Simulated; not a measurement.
## Run report: ZrNH2ClF3, geometry relaxation (part 1 of 2)

ZrNH2ClF3, multiplicity 2, computed with UKS B3LYP-D4/def2-SVP.

The input holds or restrains some coordinates. It belongs to a series of runs on one base structure; here: pulled along the bonds that form and break, towards end A. Figures and captions count atoms from 1; the log counts them from 0 in places.

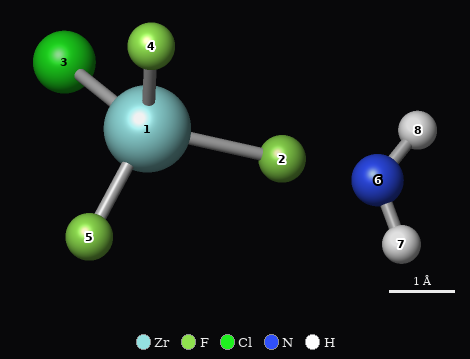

Figure 1. The structure as given in the input (ball-and-stick view, seen at a tilt; atoms are numbered from 1 in the order of the input). Sticks mark near contacts. Bond lengths as drawn: Cl–Zr 2.52 Å, F–Zr 1.98 to 2.23 Å and H–N 1.06 Å.

Summary

```tsv
quantity	value
outcome	converged under the restraints of the input
total energy	−23473.8444 eV
mean-field energy	−23473.5394 eV
⟨S²⟩	0.754
largest force (length of the vector) at the end, held atoms and coordinates included	0.659 eV/Å
hardware	4 threads of Arm Neoverse V2, 24 GiB of memory available, shared host
wall time	70 s (CPU time 4.4 min)
peak memory	0.42 GiB
```

Input file
```yaml
crystal:
  periodic: [false, false, false]
  atoms:
    - { symbol: Zr, position_ang: [0.0, 0.0, 0.0] }
    - { symbol: F, position_ang: [0.0, 0.0, 2.23] }
    - { symbol: Cl, position_ang: [2.3764, 0.0, -0.8392] }
    - { symbol: F, position_ang: [-0.9326, 1.6157, -0.6593] }
    - { symbol: F, position_ang: [-0.9326, -1.6157, -0.6593] }
    - { symbol: "N", position_ang: [0.0, 0.0, 3.81] }
    - { symbol: H, position_ang: [-0.496, -0.7725, 4.34] }
    - { symbol: H, position_ang: [0.496, 0.7725, 4.34] }
magnetization:
  spin_polarized: true
  initial_magnetization: 1
basis:
  gaussian: { orbitals: def2-SVP }
hamiltonian:
  xc: b3lyp
  dispersion: d4
relax:
  f_tol: 0.15
  max_steps: 25
  restrain:
    - { distance: [1, 5], at: 2.48, k: 30.0 }
    - { distance: [0, 1], at: 1.98, k: 30.0 }
```

Command:
```bash
dft run input.yaml --threads 4 --pin off --max-ram 5120MiB --backend cpu --events-out ev --progress --plain --runs-dir out
```

What the program printed
```
The last accepted step is kept in [file] (removed where the run ends without a failure and the disk answers)
Engine: dft, aarch64-unknown-linux-gnu
Functional definition: B3LYP
  parameter a0 = 0.2
  parameter ax = 0.72
  parameter ac = 0.81
  exchange = (1 - a0 - ax)*slater_x + ax*b88_x + a0*exact_x
  correlation = (1 - ac)*vwn_rpa_c + ac*lyp_c
1208 factors; integrals over basis functions are off by at most 3.6e-4 eV
mean field evaluation 1: about -23456.0311 eV, gradient 5.4e1 eV
mean field evaluation 2: about -23243.2489 eV, gradient 2.1e2 eV
mean field evaluation 4: about -23447.1745 eV, gradient 6.1e1 eV
mean field evaluation 8: about -23468.2777 eV, gradient 1.1e0 eV
mean field evaluation 16: about -23468.3277 eV, gradient 9.1e-3 eV
mean field evaluation 32: about -23468.3277 eV, gradient 1.4e-4 eV
mean field -23468.32770632 eV, -862.4451358033 hartree, gradient 1.5e-5 eV, S^2 0.755529; 6 other end points of the search recorded, 0 dependent functions left out
the calculation of the forces begins
reference -23468.32805545 eV, -862.4451486336 hartree; 33, 32 occupied and 82, 83 virtual orbitals, 1208 factors
relax step   1: F+E_penalty+E_count = -23468.55365801 eV  Δ(F+E_penalty+E_count) = +0.000e0 eV  max|allowed force component| = 5.940e0 eV/Å  E_restraint = 13.08750000 eV  max|allowed force component, restraints' pulls added| = 3.956e1 eV/Å  Δτ_max = 0.0000 Å  (115 SCF iters, accepted)
  distance F 1 - N 5 = 1.5800 Å
  distance Zr 0 - F 1 = 2.2300 Å
these checks for a lower state are left out or cut short: starts, cluster_reference, orbital_swaps, neighbouring_geometries, increment
1208 factors; integrals over basis functions are off by at most 5.7e-4 eV
mean field evaluation 64: about -23470.1558 eV, gradient 1.2e-5 eV
mean field -23470.15578086 eV, -862.5123163037 hartree, gradient 1.8e-6 eV, S^2 0.753084; 0 other end points of the search recorded, 0 dependent functions left out
[... from here on the field's lines of each further geometry are left out, up to the last ...]
relax step   2: F+E_penalty+E_count = -23470.38731485 eV  Δ(F+E_penalty+E_count) = -1.834e0 eV  max|allowed force component| = 4.880e0 eV/Å  E_restraint = 5.10936474 eV  max|allowed force component, restraints' pulls added| = 2.400e1 eV/Å  Δτ_max = 0.1948 Å  (69 SCF iters, accepted)
relax step   3: F+E_penalty+E_count = -23471.34351525 eV  Δ(F+E_penalty+E_count) = -9.562e-1 eV  max|allowed force component| = 1.911e0 eV/Å  E_restraint = 1.00867581 eV  max|allowed force component, restraints' pulls added| = 5.058e0 eV/Å  Δτ_max = 0.1949 Å  (85 SCF iters, accepted)
relax step   4: F+E_penalty+E_count = -23472.07352659 eV  Δ(F+E_penalty+E_count) = -7.300e-1 eV  max|allowed force component| = 1.935e0 eV/Å  E_restraint = 0.06852052 eV  max|allowed force component, restraints' pulls added| = 1.935e0 eV/Å  Δτ_max = 0.1913 Å  (56 SCF iters, accepted)
relax step   5: F+E_penalty+E_count = -23472.55635120 eV  Δ(F+E_penalty+E_count) = -4.828e-1 eV  max|allowed force component| = 1.711e0 eV/Å  E_restraint = 0.06534799 eV  max|allowed force component, restraints' pulls added| = 1.711e0 eV/Å  Δτ_max = 0.2000 Å  (43 SCF iters, accepted)
relax step   6: F+E_penalty+E_count = -23472.75067780 eV  Δ(F+E_penalty+E_count) = -1.943e-1 eV  max|allowed force component| = 1.553e0 eV/Å  E_restraint = 0.01857048 eV  max|allowed force component, restraints' pulls added| = 6.308e-1 eV/Å  Δτ_max = 0.1762 Å  (38 SCF iters, accepted)
relax step   7: F+E_penalty+E_count = -23472.79280091 eV  Δ(F+E_penalty+E_count) = -4.212e-2 eV  max|allowed force component| = 1.440e0 eV/Å  E_restraint = 0.07412681 eV  max|allowed force component, restraints' pulls added| = 1.920e0 eV/Å  Δτ_max = 0.1931 Å  (43 SCF iters, rejected (line search))
relax step   8: F+E_penalty+E_count = -23472.79582793 eV  Δ(F+E_penalty+E_count) = -4.515e-2 eV  max|allowed force component| = 1.486e0 eV/Å  E_restraint = 0.01334952 eV  max|allowed force component, restraints' pulls added| = 5.166e-1 eV/Å  Δτ_max = 0.0947 Å  (38 SCF iters, accepted)
relax step   9: F+E_penalty+E_count = -23472.82073196 eV  Δ(F+E_penalty+E_count) = -2.490e-2 eV  max|allowed force component| = 1.401e0 eV/Å  E_restraint = 0.01654017 eV  max|allowed force component, restraints' pulls added| = 3.320e-1 eV/Å  Δτ_max = 0.0960 Å  (36 SCF iters, accepted)
relax step  10: F+E_penalty+E_count = -23472.84081459 eV  Δ(F+E_penalty+E_count) = -2.008e-2 eV  max|allowed force component| = 1.343e0 eV/Å  E_restraint = 0.02044276 eV  max|allowed force component, restraints' pulls added| = 3.655e-1 eV/Å  Δτ_max = 0.1455 Å  (38 SCF iters, accepted)
relax step  11: F+E_penalty+E_count = -23472.85179910 eV  Δ(F+E_penalty+E_count) = -1.098e-2 eV  max|allowed force component| = 1.287e0 eV/Å  E_restraint = 0.01901547 eV  max|allowed force component, restraints' pulls added| = 1.700e-1 eV/Å  Δτ_max = 0.0681 Å  (37 SCF iters, accepted)
relax step  12: F+E_penalty+E_count = -23472.87477340 eV  Δ(F+E_penalty+E_count) = -2.297e-2 eV  max|allowed force component| = 1.387e0 eV/Å  E_restraint = 0.02653269 eV  max|allowed force component, restraints' pulls added| = 6.580e-1 eV/Å  Δτ_max = 0.1951 Å  (37 SCF iters, accepted)
relax step  13: F+E_penalty+E_count = -23472.90402395 eV  Δ(F+E_penalty+E_count) = -2.925e-2 eV  max|allowed force component| = 1.413e0 eV/Å  E_restraint = 0.03572898 eV  max|allowed force component, restraints' pulls added| = 1.071e0 eV/Å  Δτ_max = 0.1787 Å  (36 SCF iters, accepted)
relax step  14: F+E_penalty+E_count = -23472.95253529 eV  Δ(F+E_penalty+E_count) = -4.851e-2 eV  max|allowed force component| = 1.227e0 eV/Å  E_restraint = 0.01600984 eV  max|allowed force component, restraints' pulls added| = 7.604e-1 eV/Å  Δτ_max = 0.1626 Å  (37 SCF iters, accepted)
relax step  15: F+E_penalty+E_count = -23473.03386529 eV  Δ(F+E_penalty+E_count) = -8.133e-2 eV  max|allowed force component| = 1.260e0 eV/Å  E_restraint = 0.01662768 eV  max|allowed force component, restraints' pulls added| = 1.096e0 eV/Å  Δτ_max = 0.1965 Å  (42 SCF iters, accepted)
relax step  16: F+E_penalty+E_count = -23473.15886239 eV  Δ(F+E_penalty+E_count) = -1.250e-1 eV  max|allowed force component| = 1.128e0 eV/Å  E_restraint = 0.00527885 eV  max|allowed force component, restraints' pulls added| = 9.114e-1 eV/Å  Δτ_max = 0.1947 Å  (42 SCF iters, accepted)
relax step  17: F+E_penalty+E_count = -23473.39356972 eV  Δ(F+E_penalty+E_count) = -2.347e-1 eV  max|allowed force component| = 1.116e0 eV/Å  E_restraint = 0.00766072 eV  max|allowed force component, restraints' pulls added| = 9.904e-1 eV/Å  Δτ_max = 0.1957 Å  (41 SCF iters, accepted)
relax step  18: F+E_penalty+E_count = -23473.63801158 eV  Δ(F+E_penalty+E_count) = -2.444e-1 eV  max|allowed force component| = 1.646e0 eV/Å  E_restraint = 0.00470133 eV  max|allowed force component, restraints' pulls added| = 1.800e0 eV/Å  Δτ_max = 0.1947 Å  (41 SCF iters, accepted)
relax step  19: F+E_penalty+E_count = -23473.76011246 eV  Δ(F+E_penalty+E_count) = -1.221e-1 eV  max|allowed force component| = 1.041e0 eV/Å  E_restraint = 0.00523989 eV  max|allowed force component, restraints' pulls added| = 9.787e-1 eV/Å  Δτ_max = 0.1994 Å  (37 SCF iters, accepted)
relax step  20: F+E_penalty+E_count = -23473.74006413 eV  Δ(F+E_penalty+E_count) = +2.005e-2 eV  max|allowed force component| = 1.998e0 eV/Å  E_restraint = 0.01646300 eV  max|allowed force component, restraints' pulls added| = 1.604e0 eV/Å  Δτ_max = 0.1927 Å  (36 SCF iters, rejected (line search))
relax step  21: F+E_penalty+E_count = -23473.83048673 eV  Δ(F+E_penalty+E_count) = -7.037e-2 eV  max|allowed force component| = 5.545e-1 eV/Å  E_restraint = 0.00855395 eV  max|allowed force component, restraints' pulls added| = 5.666e-1 eV/Å  Δτ_max = 0.0938 Å  (37 SCF iters, accepted)
the calculation of the forces begins
reference -23473.53938597 eV, -862.6366614980 hartree; 33, 32 occupied and 82, 83 virtual orbitals, 1208 factors
relax step  22: F+E_penalty+E_count = -23473.84402533 eV  Δ(F+E_penalty+E_count) = -1.354e-2 eV  max|allowed force component| = 5.464e-1 eV/Å  E_restraint = 0.00927230 eV  max|allowed force component, restraints' pulls added| = 1.434e-1 eV/Å  Δτ_max = 0.0958 Å  (37 SCF iters, accepted)
  distance F 1 - N 5 = 2.4930 Å
  distance Zr 0 - F 1 = 1.9588 Å
```

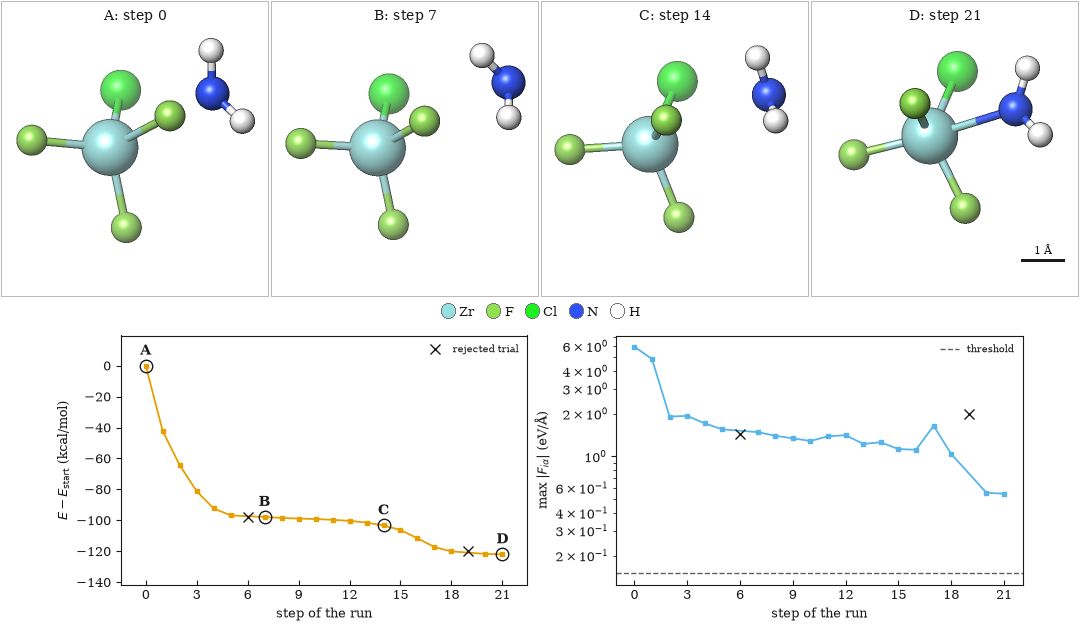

Figure 2. Frames of the restrained relaxation (ball-and-stick view, seen at a tilt) above the curves, on which the letters mark them (the first geometry is step 0 here and step 1 in the log).

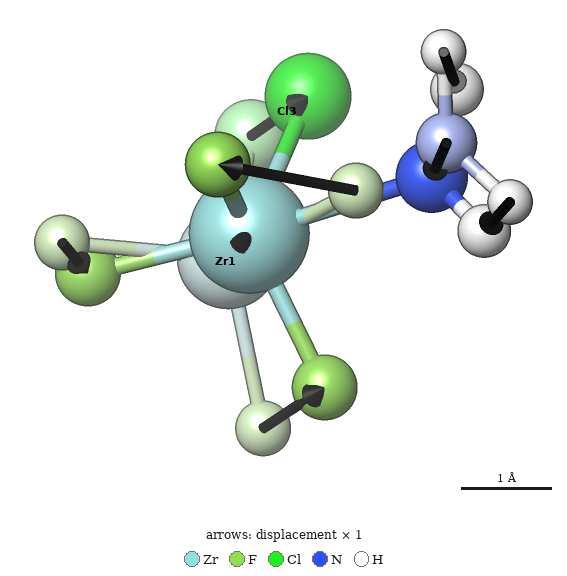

Figure 3. Start (faint) and end (solid) with the displacements as black arrows, at true length (ball-and-stick view, seen at a tilt). The two geometries are laid on each other by the best rigid fit. The energy falls by 122.0 kcal/mol in 21 geometry steps. Largest force component: 5.9 eV/Å at the start, 0.55 eV/Å at the end. The line search rejected the trial steps at points 6, 19 (counted from 0) and went back. F2 moves most after the best rigid fit: 1.78 Å. By element the largest moves are F 1.78 Å, Cl 1.27 Å, H 1.17 Å, N 1.05 Å, Zr 0.71 Å. Among the contacts that change: Zr1–N6 3.810 → 2.381 Å, Zr1–F2 2.230 → 1.959 Å, Zr1–Cl3 2.520 → 2.382 Å, Zr1–F4 1.979 → 1.914 Å. New bonds form: Zr1–N6 (3.81 → 2.38 Å). Among the angles that change: H7–N6–H8 120.0° → 107.1°, F2–Zr1–F4 109.5° → 98.5°, F4–Zr1–F5 109.5° → 101.3°. (Atoms are counted from 1 in the order of the input.)

```
1208 factors; integrals over basis functions are off by at most 3.2e-4 eV
mean field -23473.53905410 eV, -862.6366493020 hartree, gradient 1.3e-5 eV, S^2 0.753650; 1 other end points of the search recorded, 0 dependent functions left out
the calculation of the forces begins
reference -23473.53938597 eV, -862.6366614980 hartree; 33, 32 occupied and 82, 83 virtual orbitals, 1208 factors
Total energy: -23473.84435720 eV, -862.6478689839 hartree
Atom 0 at    -0.102484     0.177665     0.650816 Å, force    -0.335455     0.452337     0.341874 eV/Å
Atom 1 at    -0.971833     1.463710     1.845454 Å, force     0.160304    -0.250455    -0.546382 eV/Å
Atom 2 at     2.271035     0.313214     0.496362 Å, force    -0.008013    -0.003506    -0.026544 eV/Å
Atom 3 at    -0.695451     0.898441    -1.020202 Å, force     0.033136    -0.039801     0.059256 eV/Å
Atom 4 at    -0.842371    -1.585987     0.582597 Å, force     0.020382     0.065975    -0.008028 eV/Å
Atom 5 at     0.285683    -0.396555     2.928477 Å, force     0.052773    -0.261946     0.252084 eV/Å
Atom 6 at    -0.298206    -1.024444     3.502366 Å, force     0.059086     0.023590    -0.056707 eV/Å
Atom 7 at     0.864827     0.153954     3.576331 Å, force     0.017787     0.013807    -0.015552 eV/Å
Dipole moment:     0.105827    -0.274205     1.010258 e Å
```

Trajectory as extended XYZ (Å, eV, eV/Å), 22 frames, from step=1 to step=22
```
8
Properties=species:S:1:pos:R:3:forces:R:3 step=1 energy=-23468.55366
Zr    0.0000    0.0000    0.0000   -0.0514  -0.0138  -0.7512
F     0.0000    0.0000    2.2300   -0.1228  -0.0096  -5.0590
Cl    2.3764    0.0000   -0.8392   -1.8001   0.0074   0.7759
F    -0.9326    1.6157   -0.6593    0.9594  -1.6452   0.8687
F    -0.9326   -1.6157   -0.6593    0.9510   1.6546   0.8800
N     0.0000    0.0000    3.8100    0.0679   0.0075   5.9403
H    -0.4960   -0.7725    4.3400    0.7115   1.1060  -1.3334
H     0.4960    0.7725    4.3400   -0.7154  -1.1068  -1.3212
8
Properties=species:S:1:pos:R:3:forces:R:3 step=2 energy=-23470.38731
Zr    0.0042   -0.0001   -0.0014    0.1022  -0.0110   0.8794
F    -0.0019   -0.0001    2.0352   -0.0461   0.0209  -4.8798
Cl    2.3487    0.0001   -0.8270   -1.6613   0.0067   0.5887
F    -0.9203    1.5948   -0.6474    0.7891  -1.3684   0.5607
F    -0.9205   -1.5948   -0.6473    0.7786   1.3723   0.5674
N     0.0009   -0.0002    3.9343    0.1556  -0.1129   2.8026
H    -0.4982   -0.7759    4.3577    0.0327   0.1842  -0.2624
H     0.4983    0.7762    4.3579   -0.1507  -0.0918  -0.2568
```
